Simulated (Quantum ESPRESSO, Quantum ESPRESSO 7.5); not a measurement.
**1T-SnSSe, 1 layer, stepped through the field along the normal**

Aim: how the results for 1T-SnSSe, 1 layer change with the field along the normal.

Program: Quantum ESPRESSO 7.5. Level of theory: plane-wave DFT, PBE, GBRV ultrasoft pseudopotentials (geometry by pw.x at PBE-D3(BJ), GBRV ultrasoft). Results are calculated unless marked as measured.

### 1. Set-up

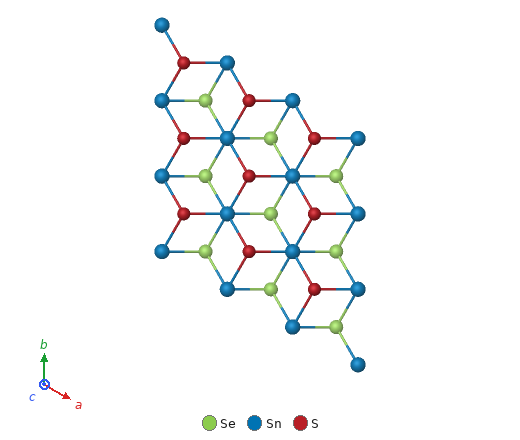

The cell as given, from above (selenium green, tin blue, sulfur red). 3×3×1 cells are drawn. Some periodic images of atoms are drawn too.

The cell holds 3 atoms: 1 Se, 1 Sn and 1 S. Its edges and angles: a = 3.785 Å, b = 3.785 Å, c = 19.048 Å, α = 90.0°, β = 90.0°, γ = 120.0°. It derives from SnSSe. Vacuum lies along c.

Set-up: Cell and atoms are relaxed without a field with a D3(BJ) correction and then held. Sawtooth field with dipole correction, 17 Å of vacuum in the starting cell, Fermi-Dirac smearing of 0.002 Ry; bands along a path at each field.

Members -0.05, 0.1, -0.1, 0.2, -0.2, 0.3 and -0.3 took the same steps and show in the table alone.

This sheet is a model structure: its symmetry is held, and its stability is not tested here.

### 2. Relaxing cell and ions of the reference

What the set-up leaves free in this member is relaxed.

The input, ref.relax.in:

```
&control
  prefix = 'ref.relax'
  outdir = './out'
  pseudo_dir = './pseudo'
  nstep = 80
  forc_conv_thr = 0.0004
  calculation = 'vc-relax'
  etot_conv_thr = 1e-06
/
&system
  ibrav = 0
  nat = 3
  ntyp = 3
  ecutwfc = 50
  ecutrho = 250
  vdw_corr = 'grimme-d3'
  dftd3_version = 4
  occupations = 'smearing'
  smearing = 'fd'
  degauss = 0.004
/
&electrons
  conv_thr = 1e-09
  mixing_beta = 0.4
  electron_maxstep = 120
  mixing_mode = 'plain'
/
&ions
/
&cell
  cell_dofree = '2Dxy'
  press_conv_thr = 0.3
/
ATOMIC_SPECIES
  Se  78.9710  se_pbe_v1.uspp.F.UPF
  Sn  118.7100  sn_pbe_v1.4.uspp.F.UPF
  S   32.0600  s_pbe_v1.4.uspp.F.UPF
CELL_PARAMETERS angstrom
  3.78500000000000 0.00000000000000 0.00000000000000
  -1.89250000000000 3.27790615332410 0.00000000000000
  0.00000000000000 0.00000000000000 19.04787102000359
ATOMIC_POSITIONS crystal
  Se  0.666666666700 0.333333333300 0.446244096838
  Sn  0.000000000000 0.000000000000 0.506799096805
  S   0.333333333300 0.666666666700 0.553755903162
K_POINTS automatic
  12 12 1 0 0 0
```

Started as:

```bash
$ OMP_NUM_THREADS=1 mpirun -n 4 pw.x -nk 4 -in ref.relax.in > ref.relax.out
```

The log of the run:

```text
Program PWSCF v.7.5 starts
[citation notice left out]

     Parallel version (MPI & OpenMP), running on       4 processor cores
     Number of MPI processes:                 4
     Threads/MPI process:                     1

     MPI processes distributed on     1 nodes
[...]
Current dimensions of program PWSCF are:
     Max number of different atomic species (ntypx) = 10
     Max number of k-points (npk) =  40000
     Max angular momentum in pseudopotentials (lmaxx) =  4
     Message from routine setup:
     using ibrav=0 with symmetry is DISCOURAGED, use correct ibrav instead

     K-points division:     npool     =       4
     Subspace diagonalization in iterative solution of the eigenvalue problem:
     a serial algorithm will be used

     G-vector sticks info
     --------------------
     sticks:   dense  smooth     PW     G-vecs:    dense   smooth      PW
     Sum         871     703    199               106159    76177   11997

     Using Slab Decomposition

     bravais-lattice index     =            0
     lattice parameter (alat)  =       7.1526  a.u.
     unit-cell volume          =    1594.7971 (a.u.)^3
     number of atoms/cell      =            3
     number of atomic types    =            3
     number of electrons       =        26.00
     number of Kohn-Sham states=           17
     kinetic-energy cutoff     =      50.0000  Ry
     charge density cutoff     =     250.0000  Ry
     scf convergence threshold =      1.0E-09
     mixing beta               =       0.4000
     number of iterations used =            8  plain     mixing
     energy convergence thresh.=      1.0E-06
     force convergence thresh. =      4.0E-04
     press convergence thresh. =      3.0E-01
     Exchange-correlation=  SLA  PW   PBX  PBC
                           (   1   4   3   4   0   0   0)
     nstep                     =           80

     celldm(1)=   7.152613  celldm(2)=   0.000000  celldm(3)=   0.000000
     celldm(4)=   0.000000  celldm(5)=   0.000000  celldm(6)=   0.000000

     crystal axes: (cart. coord. in units of alat)
               a(1) = (   1.000000   0.000000   0.000000 )
               a(2) = (  -0.500000   0.866025   0.000000 )
               a(3) = (   0.000000   0.000000   5.032463 )

     reciprocal axes: (cart. coord. in units 2 pi/alat)
               b(1) = (  1.000000  0.577350 -0.000000 )
               b(2) = (  0.000000  1.154701  0.000000 )
               b(3) = (  0.000000 -0.000000  0.198710 )

     PseudoPot. # 1 for Se read from file:
     ./pseudo/se_pbe_v1.uspp.F.UPF
     Pseudo is Ultrasoft + core correction, Zval =  6.0
     Generated by new atomic code, or converted to UPF format
     Using radial grid of  877 points,  6 beta functions with:
                l(1) =   0
                l(2) =   0
                l(3) =   1
                l(4) =   1
                l(5) =   2
                l(6) =   2
     Q(r) pseudized with  8 coefficients,  rinner =    1.300   1.300   1.300
                                                       1.300   1.300

     PseudoPot. # 2 for Sn read from file:
     ./pseudo/sn_pbe_v1.4.uspp.F.UPF
     Pseudo is Ultrasoft + core correction, Zval = 14.0
     Generated by new atomic code, or converted to UPF format
     Using radial grid of  891 points,  6 beta functions with:
                l(1) =   0
                l(2) =   0
                l(3) =   1
                l(4) =   1
                l(5) =   2
                l(6) =   2
     Q(r) pseudized with  8 coefficients,  rinner =    1.350   1.350   1.350
                                                       1.350   1.350

     PseudoPot. # 3 for S  read from file:
     ./pseudo/s_pbe_v1.4.uspp.F.UPF
     Pseudo is Ultrasoft + core correction, Zval =  6.0
     Generated by new atomic code, or converted to UPF format
     Using radial grid of  907 points,  6 beta functions with:
                l(1) =   0
                l(2) =   0
                l(3) =   1
                l(4) =   1
                l(5) =   2
                l(6) =   2
     Q(r) pseudized with  8 coefficients,  rinner =    1.300   1.300   1.300
                                                       1.300   1.300

     atomic species   valence    mass     pseudopotential
     Se                6.00    78.97100     Se( 1.00)
     Sn               14.00   118.71000     Sn( 1.00)
     S                 6.00    32.06000     S ( 1.00)

      6 Sym. Ops. (no inversion) found

   Cartesian axes

     site n.     atom                  positions (alat units)
         1        Se     tau(   1) = (   0.5000000   0.2886751   2.2457067  )
         2        Sn     tau(   2) = (   0.0000000   0.0000000   2.5504475  )
         3        S      tau(   3) = (  -0.0000000   0.5773503   2.7867559  )

     --------------------------------------------
     DFT-D3 Dispersion Correction (3-body terms):
     --------------------------------------------
       Reference C6 values for interpolation:

         atom   Coordination number   C6
         S          0.000           268.01
         S          0.995           261.99
         S          1.990           251.62
         Se         0.000           427.35
         Se         0.990           427.57
         Se         1.981           421.05
         Sn         0.000          1255.14
         Sn         0.951          1084.09
         Sn         1.950          1010.83
         Sn         2.926           818.29
         Sn         3.912           672.20

       Values used:

         atom   Coordination number  R0_AB[au]  C6      C8
         Se         4.025            3.332    421.05  29958.36
         Sn         6.840            3.957    672.20  84369.06
         S          3.932            3.128    251.62  12327.25

         Molecular C6 ( Ry / a.u.^6 ) =      3878.57

     number of k points=    19  Fermi-Dirac smearing, width (Ry)=  0.0040
                       cart. coord. in units 2pi/alat
        k(    1) = (   0.0000000   0.0000000   0.0000000), wk =   0.0138889
        k(    2) = (   0.0000000   0.0962250   0.0000000), wk =   0.0833333
        k(    3) = (   0.0000000   0.1924501   0.0000000), wk =   0.0833333
        k(    4) = (   0.0000000   0.2886751   0.0000000), wk =   0.0833333
        k(    5) = (   0.0000000   0.3849002   0.0000000), wk =   0.0833333
        k(    6) = (   0.0000000   0.4811252   0.0000000), wk =   0.0833333
        k(    7) = (   0.0000000  -0.5773503   0.0000000), wk =   0.0416667
        k(    8) = (   0.0833333   0.1443376   0.0000000), wk =   0.0833333
        k(    9) = (   0.0833333   0.2405626   0.0000000), wk =   0.1666667
[...]
c_bands:  1 eigenvalues not converged
     ethr =  1.00E-06,  avg # of iterations = 17.9

     negative rho (up, down):  4.115E-04 0.000E+00

     total cpu time spent up to now is       63.7 secs

     total energy              =    -227.02403512 Ry
     estimated scf accuracy    <       0.00244936 Ry

[...]
iteration # 10     ecut=    50.00 Ry     beta= 0.40
[...]
negative rho (up, down):  3.826E-04 0.000E+00

[...]
End of self-consistent calculation

[...]
the Fermi energy is    -1.9545 ev

!    total energy              =    -227.02451830 Ry
     estimated scf accuracy    <          4.2E-11 Ry
     smearing contrib. (-TS)   =      -0.00000013 Ry
     internal energy E=F+TS    =    -227.02451818 Ry

     The total energy is F=E-TS. E is the sum of the following terms:
     one-electron contribution =    -783.73171975 Ry
     hartree contribution      =     398.14438005 Ry
     xc contribution           =     -81.34884963 Ry
     ewald contribution        =     239.96356466 Ry
     DFT-D3 Dispersion         =      -0.05189351 Ry

     convergence has been achieved in  10 iterations

     negative rho (up, down):  3.826E-04 0.000E+00

     Forces acting on atoms (cartesian axes, Ry/au):

     atom    1 type  1   force =     0.00000000    0.00000000   -0.07733322
     atom    2 type  2   force =    -0.00000000    0.00000000   -0.01386912
     atom    3 type  3   force =     0.00000000   -0.00000000    0.09120233

     Total force =     0.120377     Total SCF correction =     0.000016

     Computing stress (Cartesian axis) and pressure

     negative rho (up, down):  3.826E-04 0.000E+00
          total   stress  (Ry/bohr**3)                   (kbar)     P=       19.53
   0.00009143   0.00000000   0.00000000           13.45        0.00        0.00
  -0.00000000   0.00009143  -0.00000000           -0.00       13.45       -0.00
   0.00000000   0.00000000   0.00021537            0.00        0.00       31.68

     Energy error            =      5.5E-02 Ry
     Gradient error          =      9.1E-02 Ry/Bohr
     Cell gradient error     =      1.3E+01 kbar

     number of scf cycles    =   3
     number of bfgs steps    =   2

     enthalpy           old  =    -226.9691244393 Ry
     enthalpy           new  =    -227.0245183040 Ry

     CASE: enthalpy          _new < enthalpy          _old

     new trust radius        =       0.3198894881 bohr
     new conv_thr            =       0.0000000010 Ry

     new unit-cell volume =   1727.15237 a.u.^3 (   255.93758 Ang^3 )
     density =      1.49057 g/cm^3

CELL_PARAMETERS (angstrom)
   3.938932051   0.000000000   0.000000000
  -1.969466026   3.411215220   0.000000000
   0.000000000   0.000000000  19.047871020

ATOMIC_POSITIONS (crystal)
Se               0.6666666667        0.3333333333        0.4271449875
Sn               0.0000000000        0.0000000000        0.5053155630
S                0.3333333333        0.6666666667        0.5743385463

[...]
NEW-OLD atomic charge density approx. for the potential
     New effective cutoffs (rho, wfc):  249.66   49.89

     negative rho (up, down):  5.185E-04 0.000E+00

     total cpu time spent up to now is       85.2 secs

     per-process dynamical memory:   100.2 Mb

[...]
!    total energy              =    -227.05667047 Ry
[...]
Total force =     0.033214     Total SCF correction =     0.000065
[...]
number of bfgs steps    =   3
[...]
new trust radius        =       0.0907284973 bohr
[...]
!    total energy              =    -227.05956154 Ry
[...]
Total force =     0.012757     Total SCF correction =     0.000034
[...]
number of bfgs steps    =   4
[...]
new trust radius        =       0.0742631032 bohr
[...]
!    total energy              =    -227.06202091 Ry
[...]
Total force =     0.002776     Total SCF correction =     0.000044
[...]
number of bfgs steps    =   5
[...]
new trust radius        =       0.0816894136 bohr
[...]
!    total energy              =    -227.06547761 Ry
[...]
Total force =     0.014209     Total SCF correction =     0.000025
[...]
number of bfgs steps    =   6
[...]
new trust radius        =       0.1225341203 bohr
[...]
!    total energy              =    -227.06943407 Ry
[...]
Total force =     0.021325     Total SCF correction =     0.000019
[...]
number of bfgs steps    =   7
[...]
new trust radius        =       0.1838011805 bohr
[...]
!    total energy              =    -227.07307983 Ry
[...]
Total force =     0.017897     Total SCF correction =     0.000035
[...]
number of bfgs steps    =   8
[...]
new trust radius        =       0.0347418631 bohr
[...]
!    total energy              =    -227.07382997 Ry
[...]
Total force =     0.005814     Total SCF correction =     0.000014
[...]
number of bfgs steps    =   9
[...]
new trust radius        =       0.0219949013 bohr
[...]
Self-consistent Calculation

     iteration #  1     ecut=    50.00 Ry     beta= 0.40
     Davidson diagonalization with overlap
     ethr =  1.00E-06,  avg # of iterations =  6.1

     Threshold (ethr) on eigenvalues was too large:
     Diagonalizing with lowered threshold

     Davidson diagonalization with overlap
     ethr =  7.84E-08,  avg # of iterations =  2.8

     negative rho (up, down):  2.577E-04 0.000E+00

     total cpu time spent up to now is      253.8 secs

     total energy              =    -227.07391333 Ry
     estimated scf accuracy    <       0.00001993 Ry

[...]
iteration #  8     ecut=    50.00 Ry     beta= 0.40
[...]
negative rho (up, down):  2.590E-04 0.000E+00

[...]
End of self-consistent calculation

          k = 0.0000 0.0000 0.0000 (  9417 PWs)   bands (ev):

   -23.2798 -23.2798 -23.2382 -23.2214 -23.2214 -15.7818 -14.2656  -7.6241
    -3.3591  -2.9817  -2.9817  -2.0153  -2.0153  -0.2743   1.3244   2.8154
     2.8154

          k =-0.0000 0.0978 0.0000 (  9440 PWs)   bands (ev):

   -23.2831 -23.2765 -23.2359 -23.2238 -23.2214 -15.7093 -14.2126  -7.6349
    -3.4881  -3.3169  -3.1328  -2.4839  -2.0343   0.0636   1.7578   2.6356
     2.9815

          k =-0.0000 0.1956 0.0000 (  9486 PWs)   bands (ev):

   -23.2926 -23.2674 -23.2326 -23.2269 -23.2209 -15.4960 -14.0655  -7.7104
    -4.4609  -3.4849  -3.3866  -3.1637  -2.1128   0.3206   2.0378   3.0787
     3.3672

          k =-0.0000 0.2934 0.0000 (  9494 PWs)   bands (ev):

   -23.3073 -23.2572 -23.2398 -23.2179 -23.2168 -15.1585 -13.8625  -7.9703
    -5.3746  -4.0774  -3.8806  -3.0674  -2.2419  -0.0533   2.2263   3.5683
     3.7242

          k =-0.0000 0.3911 0.0000 (  9532 PWs)   bands (ev):

   -23.3232 -23.2510 -23.2471 -23.2107 -23.2060 -14.7346 -13.6738  -8.4573
    -6.0530  -4.4636  -4.2173  -2.9628  -2.3755  -0.5976   2.2821   3.4892
     3.8944

          k =-0.0000 0.4889 0.0000 (  9542 PWs)   bands (ev):

   -23.3351 -23.2520 -23.2492 -23.2029 -23.1978 -14.3075 -13.5918  -8.9435
    -6.5058  -4.5312  -4.4380  -2.9311  -2.4720  -0.9961   2.2109   3.3979
     3.9267

[...]
the Fermi energy is    -1.5547 ev

!    total energy              =    -227.07391515 Ry
     estimated scf accuracy    <          3.3E-11 Ry
     smearing contrib. (-TS)   =      -0.00000168
[key lines of the parts left out:]
convergence has been achieved in   8 iterations
```

It took 5.5 min on 4 MPI ranks of Intel Xeon Platinum 8488C (Sapphire Rapids), shared host; peak memory 0.86 GiB.

Step by step:

| step | energy less that of the first step (eV) | largest force (eV/Å) | volume (Å³) |
| --- | --- | --- | --- |
| 1 | 0.0000 | 5.1913 | 236.32 |
| 2 | -1.2393 | 3.6654 | 243.91 |
| 3 | -1.9930 | 2.3449 | 250.02 |
| 4 | -2.4304 | 0.6466 | 255.94 |
| 5 | -2.4698 | 0.2339 | 255.80 |
| 6 | -2.5032 | 0.0516 | 253.57 |
| 7 | -2.5503 | 0.2910 | 248.58 |
| 8 | -2.6041 | 0.4244 | 241.20 |
| 9 | -2.6537 | 0.3363 | 230.34 |
| 10 | -2.6639 | 0.1158 | 228.31 |
| 11 | -2.6651 | 0.0197 | 228.85 |
| 12 | -2.6651 | 0.0087 | 228.90 |
| 13 | -2.6529 | 0.0087 | 228.90 |

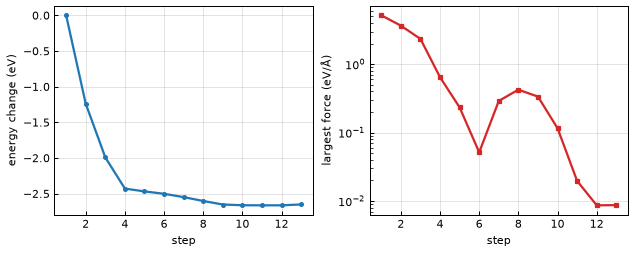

Energy and largest force along the relaxation.

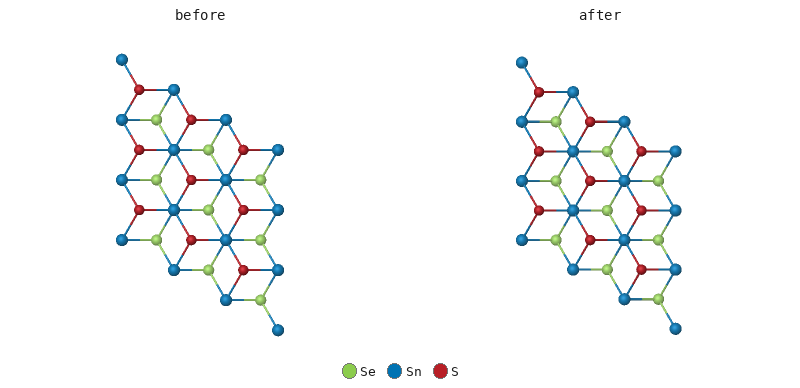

Before and after, at one scale.

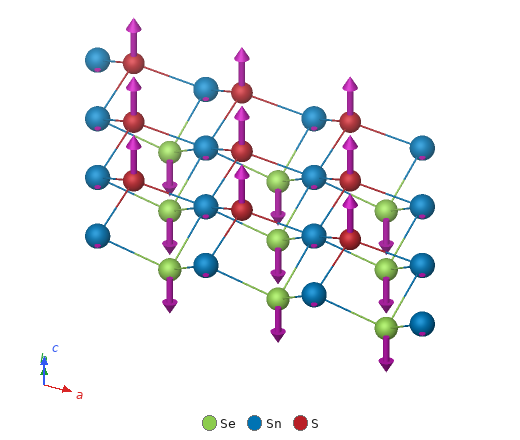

Displacements in the relaxation, exaggerated, measured against the changing cell; the longest in the cell stands for 0.54 Å. 3×3×1 cells are drawn. Some periodic images of atoms are drawn too.

| cell as run | before | after | change |
| --- | --- | --- | --- |
| a (Å) | 3.785 | 3.725 | -1.6 % |
| b (Å) | 3.785 | 3.725 | -1.6 % |

The atoms that moved most (Å, along periodic axes as changes of fractional coordinates times the final cell, across vacuum about the mean position):

| atom | dx | dy | dz | length |
| --- | --- | --- | --- | --- |
| S3 | 0.000 | 0.000 | 0.542 | 0.542 |
| Se1 | 0.000 | 0.000 | -0.508 | 0.508 |
| Sn2 | 0.000 | 0.000 | -0.034 | 0.034 |

The relaxed structure:

```
Se Sn S
1.0
     3.72506    0.00000    0.00000
    -1.86253    3.22600    0.00000
     0.00000    0.00000   19.04787
Se Sn S
1 1 1
Direct
  0.66667 0.33333 0.41958
  0.00000 0.00000 0.50503
  0.33333 0.66667 0.58219
```

 The last row is no step: it is a fresh SCF in the final cell with a new plane-wave basis, +12 meV from the row before, a sign that the cell is biased by the basis (Pulay stress).

Numbers from this step:

- free energy: -3089.4858 eV
- Fermi energy: -1.557 eV

(Part 1 of 4 ends here.)

[Logs are printed without paths, hosts, clocks, repeated set-up lines and the standing remarks that a program may print on its own settings, such as how far it seeks lower states.]

[Hosts, paths, dates, database ids (printed as entryN), source tags and the programs' standing remarks are cut or masked in the printed files.]

[Maps of the electrostatic potential energy from the unnamed code leave out the sawtooth potential of an applied field or a dipole correction, so their vacuum need not be flat; planar profiles and work functions include it.]
